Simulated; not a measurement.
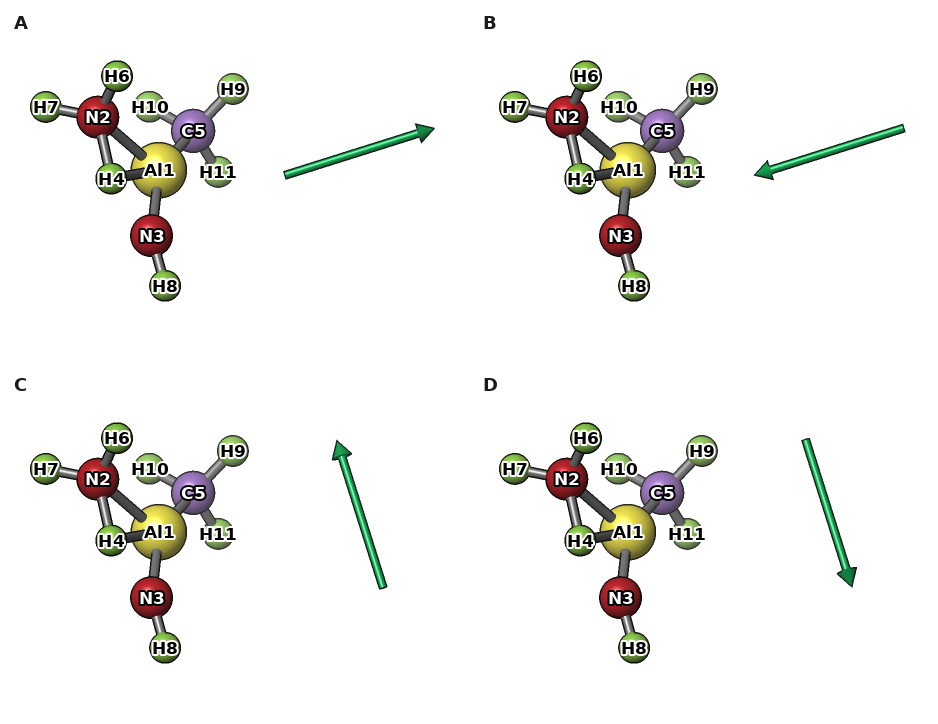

The same molecule four times, each with an arrow. Geometry: start. Properties computed with RKS PBE0-D4/def2-SVP.

### Which arrow points along the dipole moment, from the negative to the positive end?

C. The dipole moment is 2.59 D; it points from the side of H8 to the side of H6, H7, H10 (the outermost atoms at the two ends).

Run time: the PBE0-D4/def2-SVP run behind this (11 atoms in its input) took 2.4 min (wall time) on 4 threads of Intel Xeon at 2.5 GHz. The host was shared, and the program was a development build.
